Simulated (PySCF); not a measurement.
# C₆H₁₂N₂OSi (SMILES CN[SiH2]CCc1ncco1): what the fields show

```xyz
22

C    -3.4416   -0.1499    0.7688
N    -2.6632    0.7395   -0.0620
Si   -0.9419    0.7439   -0.1086
C    -0.4169   -1.0432   -0.5108
C     0.9193   -1.1014   -1.2587
C     1.9624   -0.3926   -0.4832
N     2.7718   -0.8983    0.3920
C     3.4852    0.1606    0.8791
C     3.0611    1.2889    0.2576
O     2.0905    0.9409   -0.6176
H    -2.9689   -1.1290    0.7764
H    -3.5193    0.2007    1.8040
H    -4.4500   -0.2520    0.3631
H    -3.1138    1.6374   -0.1491
H    -0.6453    1.6792   -1.1927
H    -0.2746    1.1603    1.1406
H    -1.1746   -1.5330   -1.1234
H    -0.3179   -1.6266    0.4057
H     0.8158   -0.6159   -2.2302
H     1.2362   -2.1359   -1.4014
H     4.2385    0.0256    1.6269
H     3.3369    2.3204    0.3219
```

Geometry: GFN2-xTB.

All numbers below come from PBE0/pcSseg-1, SCF density, gas phase, non-relativistic in PySCF 2.14.0.

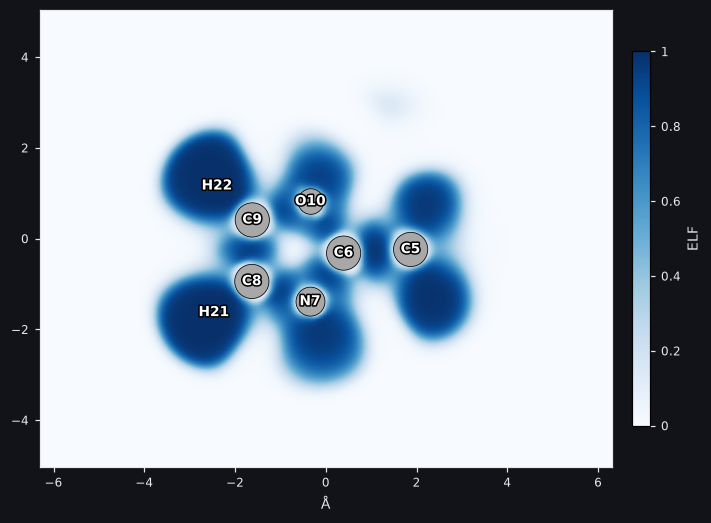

Figure 1. Electron localisation function on the plane of atoms C8, C9 and O10. Grey discs cover the atomic cores.

Read the bonding off the picture.

- The section cuts through C, N, O and H sites.
- C–N (1.29 Å): the ELF peaks at about 0.90 between the atoms (a covalent bond).
- C–O (1.35 Å): the ELF peaks at about 0.90 between the atoms, as expected for a shared but strongly polarised pair.
- C–C (1.36 Å): the ELF peaks at about 0.95 between the atoms; localised, covalent bonding.
- C–N (1.37 Å): the ELF peaks at about 0.90 between the atoms: localised, covalent bonding.
- The ELF also peaks beside N7 and O10, away from the bonds: lone-pair regions.

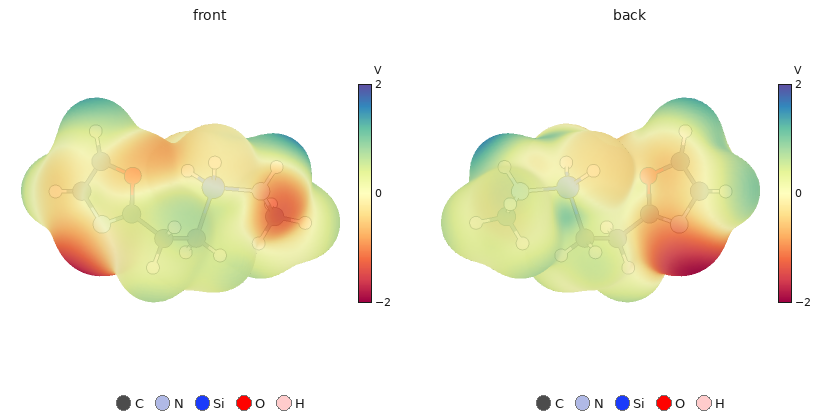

Figure 2. The electrostatic potential painted on the density surface at 0.002 e/bohr³, seen from the front and from behind; red is negative and blue positive.

Where is the surface potential most negative and most positive?

The most negative region (about −1.9 V) lies over N7, the most positive (about +1.4 V) over H14. N7 is a likely acceptor of a hydrogen bond.

What dipole moment does the calculation give?

Its dipole moment is 1.61 D.

Time and hardware: the PBE0/pcSseg-1 NMR shielding run behind this (22 atoms in its input) needed 37 s of wall time on one thread of AMD EPYC 9B45, with a peak memory of 1.1 GiB. The host was shared with other jobs, which can slow a run.
